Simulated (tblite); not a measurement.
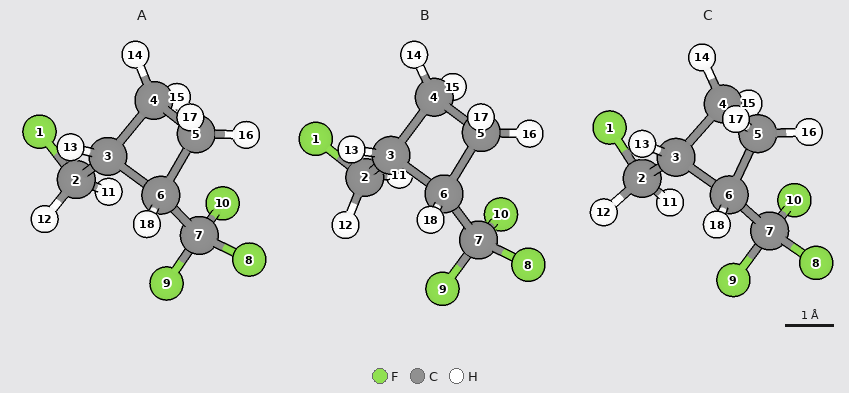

3 geometries from one relaxation of C6H8F4, in shuffled order. The picture is a ball-and-stick view, seen at a tilt.

These are results of tblite 0.8.0, GFN2-xTB geometry optimisation, gas phase, not measurements. 

> Put them in the order of the run, from the start to the converged end.

C, A, B. They are steps 0, 20, 65, at +19.2 kcal/mol, +1.44 kcal/mol relative to the last. After 65 geometry steps the energy has fallen by 19.2 kcal/mol. The largest move after the best rigid fit is that of H12, 0.71 Å. Largest moves by element: H 0.71 Å, F 0.42 Å, C 0.30 Å. Near-neighbour distances that change, for instance: C3–C6 1.481 → 1.546 Å, C7–F8 1.409 → 1.344 Å, C2–H12 1.138 → 1.095 Å, C2–C3 1.481 → 1.521 Å. Among the angles between lasting bonds that change: H16–C5–H17 116.0° → 109.0°, C5–C6–H18 109.7° → 116.4°, F1–C2–H11 112.6° → 106.6°. Groups turn about C2–C3 by about 25°. The run took 0.69 s on 1 thread of Arm Neoverse N1, on a shared host.
